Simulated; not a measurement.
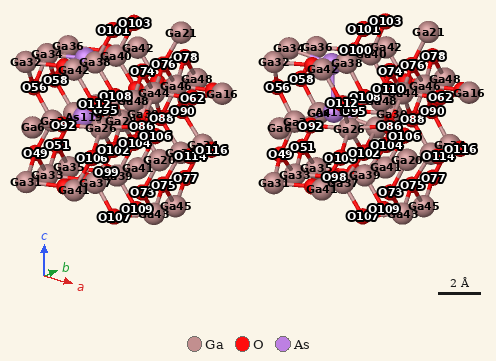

Two geometries of a defect cell of composition Ga48O70As2, drawn at one scale. One is the start of a relaxation, the other its converged end. Style: ball-and-stick. Shown: the atoms within 5.8 Å of the atom that moves most (axes of the cell of the calculation (origin shifted)), slightly off an axis.

The calculation used an electronic-structure code, DFT, PBEsol, PAW, plane waves. Set-up: plane-wave cutoff 420 eV; k-point mesh 1 × 1 × 1; mesh shifted by (0.25, 0.25, 0.25); collinear spin; atoms relaxed in a fixed cell; force threshold 0.03 eV/Å; at most 80 steps.

### Which of the two is the end point?

The right one is the relaxed one. After 8 geometry steps the energy has fallen by 16.056 eV per cell of the calculation. The largest force component goes from 16 to 0.0028 eV/Å. The largest move is that of a Ga atom, 0.48 Å along [2 0 −1]. By element the largest moves are Ga 0.48 Å, As 0.30 Å, O 0.26 Å. The lattice vectors keep their values. Some distances before and after: As–As 2.843 → 2.307 Å, As–Ga 1.769 → 2.243 Å, As–Ga 1.813 → 2.243 Å, As–Ga 1.887 → 2.243 Å. New bonds form: As–As (2.84 → 2.31 Å). Bond angles that change, for instance: O–Ga–As 170.2° → 148.3°, O–Ga–As 113.0° → 98.2°, Ga–O–Ga 115.0° → 101.4°. The program noted that the starting moments weren't kept. The run took 31 s on 1 × NVIDIA H100 80GB HBM3 with 4 threads of AMD EPYC 7R13 Processor, peak memory 1.9 GiB.
